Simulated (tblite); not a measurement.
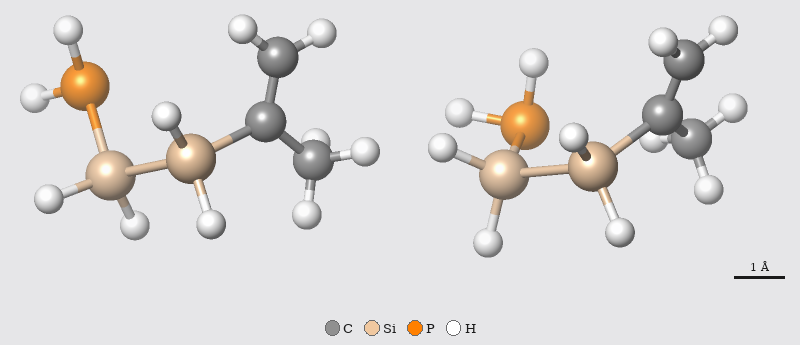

Two geometries of C3H11PSi2, drawn at one scale. One is the start of a relaxation, the other its converged end. The picture is a ball-and-stick view, seen at a tilt.

Theory: tblite, GFN2-xTB geometry optimisation, gas phase. 

> Which geometry has the lower energy?

The right one is the relaxed one. The atom that moves furthest after the best rigid fit is an H atom (1.80 Å). Largest moves by element: H 1.80 Å, P 1.33 Å, C 0.69 Å, Si 0.20 Å. Some distances before and after: Si–Si 2.235 → 2.328 Å, H–P 1.455 → 1.383 Å, P–Si 2.187 → 2.246 Å, C–H 1.141 → 1.088 Å. Among the angles between lasting bonds that change: H–P–H 112.0° → 92.3°, Si–P–H 113.2° → 95.1°, Si–P–H 113.0° → 95.6°. Among other motions, groups turn about Si–Si by about 55°, C–C by about 50°. After 206 geometry steps the energy has fallen by 1.119 eV. Cost: 2.9 s on 1 thread of Arm Neoverse N1 (shared host).
